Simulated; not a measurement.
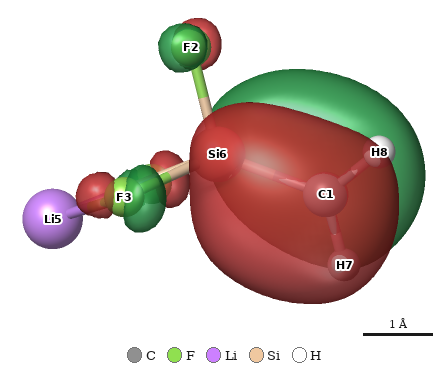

Figure 1: CH$_{2}$F$_{3}$LiSi. The HOMO at ±0.08 Å⁻³ᐟ² (green and red are the two phases), seen at a tilt.

Geometry: r2SCAN-D4/def2-SVP.

Method: isolated molecule in a Gaussian basis; Kohn-Sham density functional theory, functional PBE0.

Input file:

```
crystal:
  periodic: [false, false, false]
  atoms:
    - {symbol: C, position_ang: [1.347504, -0.320730, -1.196817]}
    - {symbol: F, position_ang: [0.007918, 0.583034, 1.230911]}
    - {symbol: F, position_ang: [-1.529702, -0.733378, -0.254864]}
    - {symbol: F, position_ang: [-1.024634, 1.410908, -0.990706]}
    - {symbol: Li, position_ang: [-2.582852, 0.574214, -0.793661]}
    - {symbol: Si, position_ang: [-0.021012, 0.160838, -0.333768]}
    - {symbol: H, position_ang: [1.342993, -0.468492, -2.279355]}
    - {symbol: H, position_ang: [2.248445, -0.623566, -0.657557]}
basis:
  gaussian:
    orbitals: def2-TZVPD
output: {forces: true, orbitals: {seedname: orbitals}}
total_charge: 0
hamiltonian:
  xc: {name: PBE0}
```

Run with:

```sh
dft run input.yaml --threads 1 --pin off --max-ram 2610MiB --events-out events.jsonl --progress --plain --runs-dir runs
```

**Where does this orbital lie, and at what energy?**

It lies mainly on C1 (about 60 %) and Si6 (about 25 %). Its energy is −4.94 eV.

Run time: the run behind this (8 atoms in its input) needed 22 s on one thread of Arm Neoverse V1. The host was shared, so the time is rough. The program was a development build.
